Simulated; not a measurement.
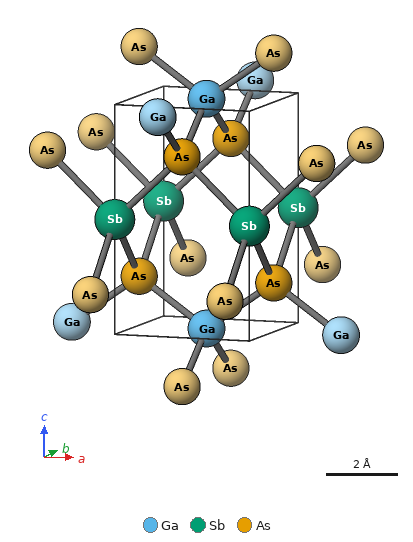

The structure as given in the input (ball-and-stick view of the cell of the calculation, seen slightly off an axis; neighbours outside the cell are drawn fainter). An atom can appear more than once, as a periodic image.

# Run report: GaSbAs₂, single-point calculation

System: GaSbAs₂ (P-4m2, 4 atoms in the cell).
Method: DFT, PBEsol, plane waves, PAW, no spin polarisation.

Some settings of this run were made unusual or wrong on purpose.

Input file:
```yaml
crystal:
  lattice:
    - [4.0698595292, 0.0, 0.0]
    - [0.0, 4.0698595292, 0.0]
    - [0.0, 0.0, 6.5942459703]
  atoms:
    - { symbol: Ga, position: [0.5, 0.5, 0.0] }
    - { symbol: Sb, position: [0.0, 0.0, 0.5] }
    - { symbol: As, position: [0.5, 0.0, 0.787171531] }
    - { symbol: As, position: [0.0, 0.5, 0.212828469] }
basis:
  ecutwfc: 420
kpoints:
  mp_grid: { grid: [10, 10, 6] }
hamiltonian:
  xc: pbesol
scf:
  occupations: { method: fixed }
  max_iter: 100
output:
  forces: true
  eigenvalues: true
  stress: true
```

Launch command:
```bash
dft run input.yaml --threads 2 --pin off --max-ram 7168MiB --backend cpu --events-out ev --progress --plain --runs-dir out
```

The program's output:
```
Engine: dft, aarch64-unknown-linux-gnu
Pseudopotentials: kind: paw
Pseudopotential: Ga, paw, valence charge 13, recommended cutoff 420 eV (normal), Ga.paw
Pseudopotential: Sb, paw, valence charge 15, recommended cutoff 420 eV (normal), Sb.paw
Pseudopotential: As, paw, valence charge 15, recommended cutoff 420 eV (normal), As.paw
Functional definition: PBEsol
  exchange = pbesol_x
  correlation = pbesol_c
Crystal: 4 atoms, lattice volume = 109.225 Å³
Basis set: ecut = 420 eV, 2127 PW (Γ), exchange–correlation on 60×60×90 points (8 copies of the dense FFT grid, shifted against one another)
Bands: 35, of which v1, the nominal top of the filled ones, is band 29 counted from 1 (28 counted from 0)
Symmetry: 8 space group operations
Space group: P-4m2 (ITA 115), of the structure as read, at distance tolerance 4.8e-5 Å
k-points: 84 of 600 (time reversal used)
Non-local potential: Ga, projectors of the file, l = 0: 2, l = 1: 2, l = 2: 3, l = 3: 1
Non-local potential: Sb, projectors of the file, l = 0: 2, l = 1: 2, l = 2: 2, l = 3: 2
Non-local potential: As, projectors of the file, l = 0: 2, l = 1: 2, l = 2: 3, l = 3: 1
PAW form: soft (Blöchl's): semilocal exchange-correlation on the pseudo side does not see the compensation charge
PAW frozen core: Ga, regenerated for the run's functional, and the local potential with it (the file was generated under x = pbe(κ = 0.804, μ = 0.2195149727645171), c = pbe(β = 0.06672455060314922))
PAW frozen core: Sb, regenerated for the run's functional, and the local potential with it (the file was generated under x = pbe(κ = 0.804, μ = 0.2195149727645171), c = pbe(β = 0.06672455060314922))
PAW frozen core: As, regenerated for the run's functional, and the local potential with it (the file was generated under x = pbe(κ = 0.804, μ = 0.2195149727645171), c = pbe(β = 0.06672455060314922))
PAW one-centre angular grid: Ga, 590 points (default); XC on 64 Gauss nodes
PAW one-centre angular grid: Sb, 590 points (default); XC on 64 Gauss nodes
PAW one-centre angular grid: As, 590 points (default); XC on 64 Gauss nodes
Initial density: superposition of atomic densities (neutral atoms: chi_scale 0, normalization atom), corrected by the library's trained network
Initial wavefunctions: pseudopotential atomic-orbital guess
Functional: x = pbesol(κ = 0.804, μ = 0.12345679012345678), c = pbesol(β = 0.046)
SCF iter   1: F=—  HF=-19776.678491 eV  |F-HF|=—  |Δ(HF+E_count)|=         —  Δρ=4.03e-3  dr2=3.16e-2  ethr=1.77e-3  ⟨swp⟩=5.0  Hψ=9961  notcnv=0  defer=320
preconditioner: auto → Resta (q_TF=auto, 2.455 Å⁻¹)  ε∞=3.6  [insulator: Δε(μ)=0.022 eV  Ē_g=11.732 eV  n_scr=36 (ndim 8)  ℏωp=18.8 eV  f_vac=0.071  ε∞_Penn≈3.6]
SCF iter   2: F=—  HF=-19776.668083 eV  |F-HF|=—  |Δ(HF+E_count)|=   1.04e-2  Δρ=2.10e-3  dr2=8.42e-3  ethr=5.45e-5  ⟨swp⟩=2.8  Hψ=4701  notcnv=0  defer=336
SCF iter   3: F=—  HF=-19776.666086 eV  |F-HF|=—  |Δ(HF+E_count)|=   2.00e-3  Δρ=4.52e-4  dr2=4.53e-4  ethr=1.45e-5  ⟨swp⟩=2.0  Hψ=3713  notcnv=0  defer=336
SCF iter   4: F=—  HF=-19776.666097 eV  |F-HF|=—  |Δ(HF+E_count)|=   1.12e-5  Δρ=2.64e-4  dr2=1.14e-4  ethr=7.81e-7  ⟨swp⟩=2.0  Hψ=4143  notcnv=0  defer=336
SCF iter   5: F=—  HF=-19776.666093 eV  |F-HF|=—  |Δ(HF+E_count)|=   4.24e-6  Δρ=1.04e-4  dr2=1.54e-5  ethr=1.97e-7  ⟨swp⟩=2.0  Hψ=3980  notcnv=0  defer=152
SCF iter   6: F=—  HF=-19776.666086 eV  |F-HF|=—  |Δ(HF+E_count)|=   7.20e-6  Δρ=3.19e-5  dr2=1.54e-6  ethr=2.66e-8  ⟨swp⟩=2.0  Hψ=3979  notcnv=0  defer=135
SCF iter   7: F=—  HF=-19776.666087 eV  |F-HF|=—  |Δ(HF+E_count)|=   1.00e-6  Δρ=1.13e-5  dr2=2.54e-7  ethr=2.66e-9  ⟨swp⟩=2.4  Hψ=5088  notcnv=0  defer=135
SCF iter   8: F=-19776.666087 eV  HF=-19776.666087 eV  |F-HF|=9.73e-9  |Δ(HF+E_count)|=   5.32e-8  Δρ=3.92e-6  dr2=1.85e-8  ethr=1.72e-10  ⟨swp⟩=10.3  Hψ=14746  notcnv=0
SCF 1 converged in 8 iterations: F = -19776.666087 eV  dr2 = 1.85e-8
  greatest PAW one-centre occupation: 0.999 electrons in one spin orbital (limit 2), on the As atom at site 3 (counted from 0), in its partial waves of l = 2
```

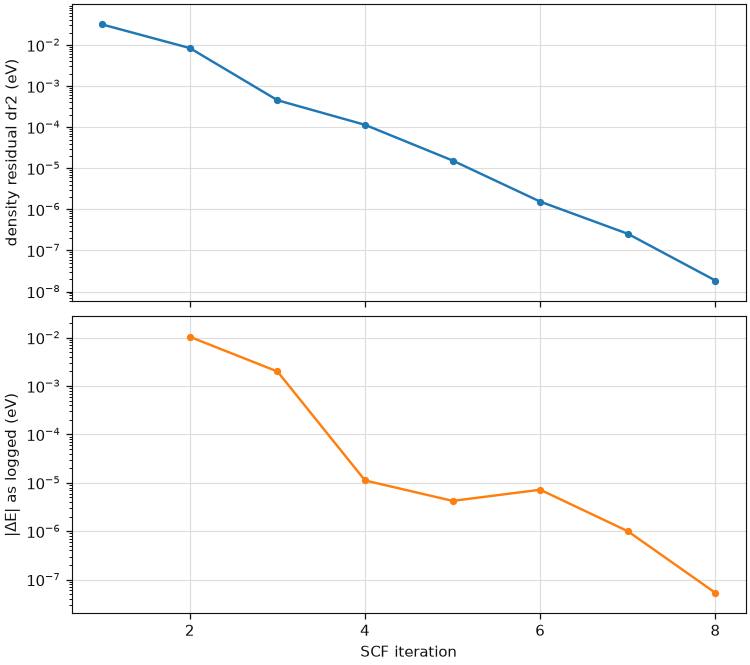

Convergence of the self-consistent field: density residual dr2 and size of the energy change against the SCF iteration. The residual falls at every step.

```
SCF converged after 8 iterations
Free energy (F): -19776.666087 eV
Harris-Foulkes:  -19776.666087 eV  (|F-HF|=9.73e-9)
Internal energy: -19776.666087 eV  (E = F + TS)
E sigma→0 (E₀):  -19776.666087 eV
Fermi energy:    8.539333 eV
--- Per-component energies (eV) ---
  E_band       = -804.569426
  E_kinetic    = 528.476378
  E_local      = -7858.382478  (includes V_loc(G=0)·N_el)
  E_nonlocal   = -548.039494
  E_hartree    = 3912.244653
  E_xc         = -362.522565
  E_vxc        = -311.894871  (∫ρ·V_xc dr)
  E_paw        = -10032.830109  (= ΣΔE_a)
  E_vpaw       = -439.219826  (= ΣTr[D̂ρ^β])
  E_aug_tail   = -0.000116  (compensation charges beyond the density's cutoff)
  E_ewald      = -5418.740048
  E_core_change = 3.127692  (= ΣΔE_core)
  E_smearing   = -0.000000  (= −TS)
  E_closure    = -0.000000  (closes the sum)
  Σ components = -19776.666087   (vs F -19776.666087, Δ=0.00e0)
--- Forces (eV/Å), atoms counted from 1 ---
  atom   1  Ga     0.00000000     0.00000000    -0.00000000
  atom   2  Sb    -0.00000000     0.00000000     0.00000000
  atom   3  As     0.00000000    -0.00000000     0.09733248
  atom   4  As     0.00000000    -0.00000000    -0.09733248
  max |Σ_I F_I| component: 2.84e-16 eV/Å
--- Stress (GPa, compression-positive) ---
        0.980273       0.000000       0.000000
        0.000000       0.980273      -0.000000
        0.000000      -0.000000       0.093575
  P = ⅓ Tr σ = 0.6847 GPa (6.847 kbar)
--- Band table (eV; the first three rows and the last of 84) ---
  k-point 0: bands = ["-27.8462", "-27.8460", "-27.8399", "-27.8399", "-27.8385", "-27.8385", "-27.8011", "-27.8006", "-27.7937", "-27.7931", "-21.4551", "-21.4493", "-21.4493", "-21.4443", "-21.4393", "-7.4210", "-7.3538", "-7.3538", "-7.3198", "-7.2832", "-5.1831", "-3.0932", "-1.3991", "4.8562", "4.8562", "5.1088", "5.6745", "6.9742", "6.9742", "8.7266", "8.9408", "9.1842", "9.1842", "10.0502", "13.2382"]
  k-point 1: bands = ["-27.8462", "-27.8460", "-27.8399", "-27.8399", "-27.8385", "-27.8385", "-27.8011", "-27.8007", "-27.7936", "-27.7931", "-21.4551", "-21.4493", "-21.4493", "-21.4443", "-21.4393", "-7.4219", "-7.3538", "-7.3538", "-7.3198", "-7.2832", "-5.1031", "-3.4153", "-0.9894", "4.1407", "4.9410", "4.9410", "6.6177", "6.6790", "6.6790", "8.8170", "8.9955", "9.5612", "9.5612", "9.8500", "13.3528"]
  k-point 2: bands = ["-27.8462", "-27.8460", "-27.8399", "-27.8399", "-27.8384", "-27.8384", "-27.8011", "-27.8007", "-27.7936", "-27.7932", "-21.4551", "-21.4493", "-21.4493", "-21.4443", "-21.4393", "-7.4237", "-7.3538", "-7.3538", "-7.3196", "-7.2832", "-4.8671", "-3.9725", "-0.2303", "3.0660", "5.1913", "5.1913", "6.1239", "6.1239", "7.6161", "8.8525", "9.1591", "9.6342", "10.2911", "10.2911", "12.4537"]
  k-point 83: bands = ["-27.8455", "-27.8455", "-27.8407", "-27.8395", "-27.8391", "-27.8382", "-27.7993", "-27.7993", "-27.7938", "-27.7938", "-21.4535", "-21.4535", "-21.4435", "-21.4402", "-21.4401", "-7.4043", "-7.4043", "-7.3252", "-7.3057", "-7.3014", "-2.7857", "-2.7857", "-1.5142", "0.7627", "3.3825", "3.6624", "3.6624", "4.2057", "8.3974", "9.1189", "9.1189", "10.3886", "10.8784", "11.0605", "11.0605"]
```

What the run reported:

```json
{"quantity": "outcome", "value": "converged"}
{"quantity": "space group (tolerance 0.01 Å)", "value": "P-4m2 (115)"}
{"quantity": "electrons treated", "value": "58"}
{"quantity": "free energy", "value": "−19776.6661 eV"}
{"quantity": "Fermi energy", "value": "8.539 eV"}
{"quantity": "gap on the k-point mesh", "value": "none (metallic)"}
{"quantity": "pressure", "value": "0.68 GPa"}
{"quantity": "largest force (length of the vector)", "value": "0.097 eV/Å"}
{"quantity": "hardware", "value": "2 threads of Arm Neoverse V2, 24 GiB of memory available, shared host"}
{"quantity": "wall time", "value": "19 s (CPU time 37 s)"}
{"quantity": "peak memory", "value": "0.5 GiB"}
```

Diagnosis:

This input holds a deliberate fault: fixed occupations whatever the gap (`scf.occupations`). Fixed occupations are valid only where a gap stays open. The program still converged, but the numbers can't be taken as results for the intended system. Results for this metal are sensitive to the k-point mesh. The program warns: filled and empty bands overlap.
